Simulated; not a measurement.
## Electronic structure of HCN···ClH₃Si (SMILES C#N.[SiH3]Cl) in real space

```yaml
atoms:
  - { symbol: C, position_ang: [-0.2211, -0.2515, -2.5426] }
  - { symbol: N, position_ang: [-0.5127, -1.1051, -3.2493] }
  - { symbol: H, position_ang: [0.0501, 0.5395, -1.8718] }
  - { symbol: Si, position_ang: [0.1080, 0.0504, 1.6137] }
  - { symbol: Cl, position_ang: [0.5298, 1.7055, 0.4503] }
  - { symbol: H, position_ang: [1.3237, -0.2829, 2.3873] }
  - { symbol: H, position_ang: [-0.2625, -1.0551, 0.7021] }
  - { symbol: H, position_ang: [-1.0153, 0.3994, 2.5104] }
```

Geometry: PBE0-D4/def2-TZVP.

These are results of RKS PBE0-D4/def2-TZVPPD, not measurements.

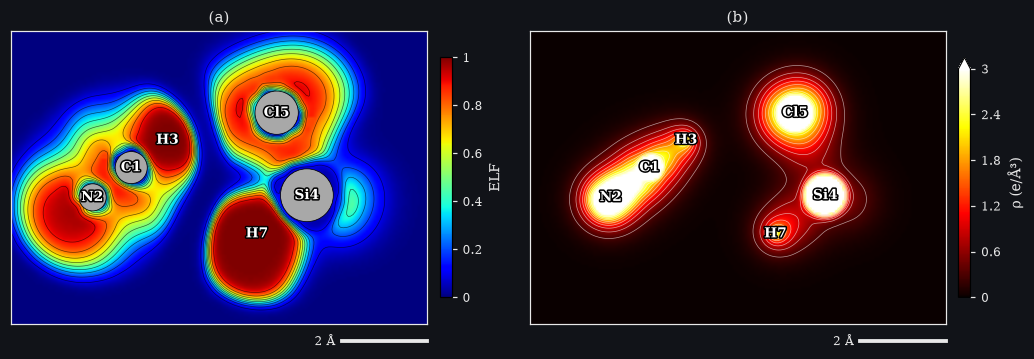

Figure 1. (a) ELF; (b) total electron density on the plane of atoms Cl5, Si4 and H7. Grey discs cover the atomic cores in the ELF map.

What do the fields say about this system?

Answer. The section cuts through C, N, H, Si and Cl sites.
Cl5···H3 (2.64 Å): the density falls to about 0.06 e/Å³ on the way; the ELF dips to about 0.05 between them (a non-bonded, intermolecular contact).
C–N (1.15 Å): the density is about 3.7 e/Å³ at the midpoint; the ELF peaks at about 0.85 between the atoms (a multiple bond).
Si–Cl (2.07 Å): ρ is about 0.88 e/Å³ halfway; the ELF peaks at about 0.85 between the atoms, as expected for a shared but strongly polarised pair.
C–H (1.07 Å): ρ at the midpoint is about 2.1 e/Å³; the ELF climbs to about 1 towards the hydrogen, as it does in any bond to H: an ordinary covalent bond to hydrogen.
Si–H (1.48 Å): the density is about 0.84 e/Å³ at the midpoint; the ELF climbs to about 1 towards the hydrogen.
The ELF also peaks beside N2 and Cl5, away from the bonds: lone-pair regions.

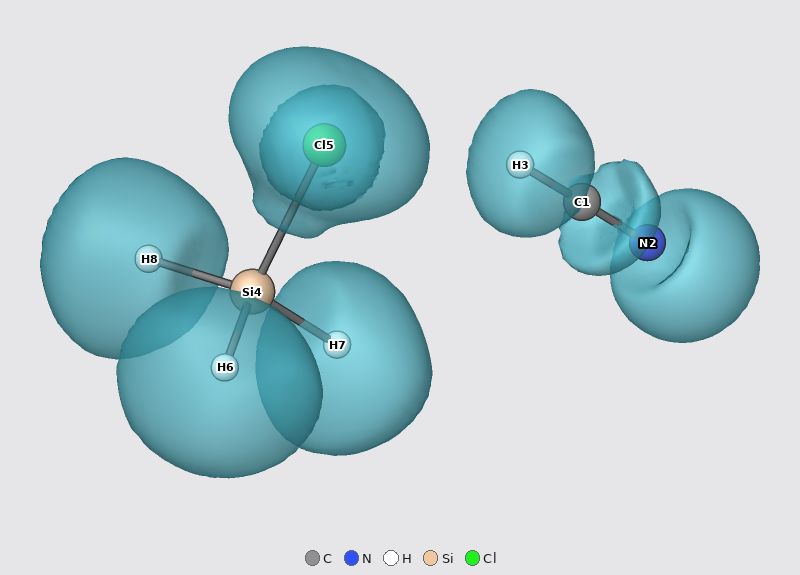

Figure 2. Isosurface of the ELF at 0.8 (cyan), seen at a tilt. Core shells and regions of very low density are left out.

Where are the electrons localised?

Answer. The surface consists of one region between bonded C–N atoms (shared pairs), four regions around hydrogen nuclei, one region on Cl in which the atom's valence shell and bonds are merged and one lobe on N, pointing away from the bonds (lone pairs).

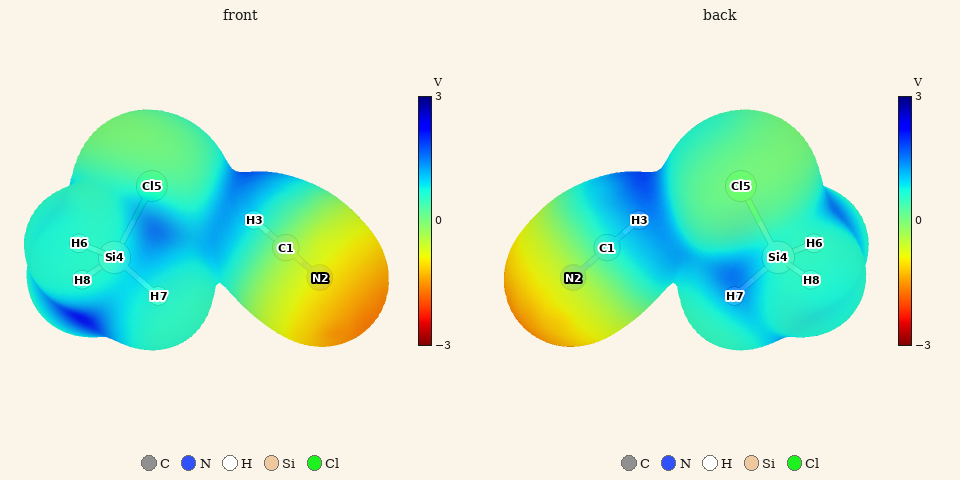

Figure 3. The electrostatic potential painted on the density surface at 0.002 e/bohr³, seen from the front and from behind; the colour scale runs from red (negative) to blue (positive).

Where is the surface potential most negative and most positive?

Answer. The most negative region (about −1.6 V) lies over N2, the most positive (about +2.1 V) over Si4. N2 is a likely acceptor of a hydrogen bond.

The PBE0-D4/def2-TZVPPD run behind this (8 atoms in its input) needed 2.4 s on 4 threads of Arm Neoverse V2. Launch command: `dft run in.yaml --threads 4 --pin off --events-out ev --progress --plain --max-ram 9574MiB`. The host was shared with other jobs. The program was a development build.
